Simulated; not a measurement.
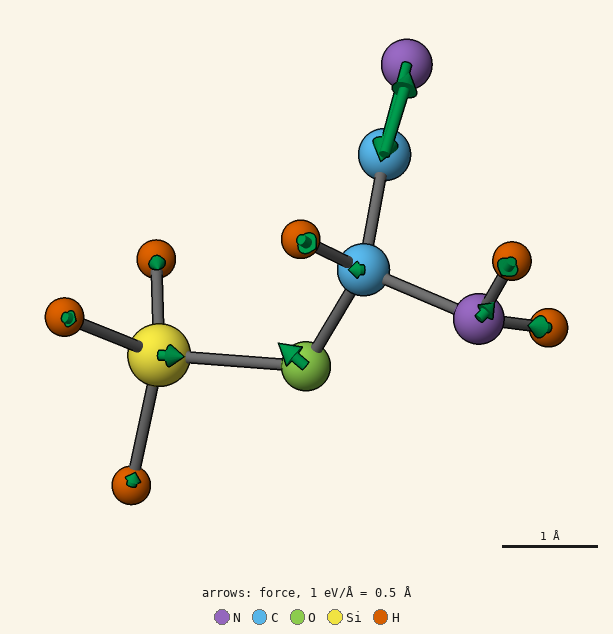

Starting geometry of C₂H₆N₂OSi with the computed forces as green arrows. The picture is a ball-and-stick view, seen at a tilt.

The start comes from PBE-D4/def2-SVP.

Theory: RKS PBE0-D4/def2-TZVP.

Input
```yaml
crystal:
  periodic: [false, false, false]
  atoms:
    - {symbol: N, position_ang: [-0.391258, -2.628055, -0.271059]}
    - {symbol: C, position_ang: [-0.230463, -1.546002, 0.150729]}
    - {symbol: C, position_ang: [-0.077705, -0.179172, 0.748381]}
    - {symbol: N, position_ang: [-1.000325, 0.073122, 1.822176]}
    - {symbol: O, position_ang: [-0.268458, 0.798501, -0.249479]}
    - {symbol: Si, position_ang: [0.736674, 0.992335, -1.603027]}
    - {symbol: H, position_ang: [0.956466, -0.129966, 1.172533]}
    - {symbol: H, position_ang: [-0.744641, -0.452973, 2.664296]}
    - {symbol: H, position_ang: [-1.957929, -0.184860, 1.553683]}
    - {symbol: H, position_ang: [2.171057, 1.103052, -1.152551]}
    - {symbol: H, position_ang: [0.276497, 2.262307, -2.245665]}
    - {symbol: H, position_ang: [0.606985, -0.163390, -2.556018]}
basis:
  gaussian: {orbitals: def2-TZVP}
hamiltonian: {xc: pbe0, dispersion: d4}
relax: {f_tol: 0.005, max_steps: 150}
```

Launched with:
```bash
dft run in.yaml --threads 4 --pin off --events-out ev --progress --plain --max-ram 10444MiB
```

What follows when this structure is relaxed?

It isn't relaxed: the largest force vector, on N1, is 2.57 eV/Å. The final displacements have little in common with the starting forces (cosine between the two patterns 0.20). After 14 accepted moves (15 points after the start) the energy has fallen by 8.44 kJ/mol. The largest force component goes from 2.4 to 0.0037 eV/Å. The line search rejected the trial step at point 3 of the run, counted from 0. The forces were under the threshold at step 12 (counted from 0), but the run went on from there. The atom that moves furthest after the best rigid fit is H10 (0.11 Å). Largest moves by element: H 0.11 Å, O 0.09 Å, N 0.06 Å, C 0.05 Å, Si 0.03 Å. Near-neighbour distances that change, for instance: O5–Si6 1.697 → 1.657 Å, N1–C2 1.172 → 1.150 Å, C3–H7 1.119 → 1.099 Å, Si6–H10 1.508 → 1.488 Å.

A run of the PBE0-D4/def2-TZVP relaxation behind this (12 atoms in its input) took 71 s on 4 threads of Arm Neoverse V1. The host was shared, and the program was a development build.
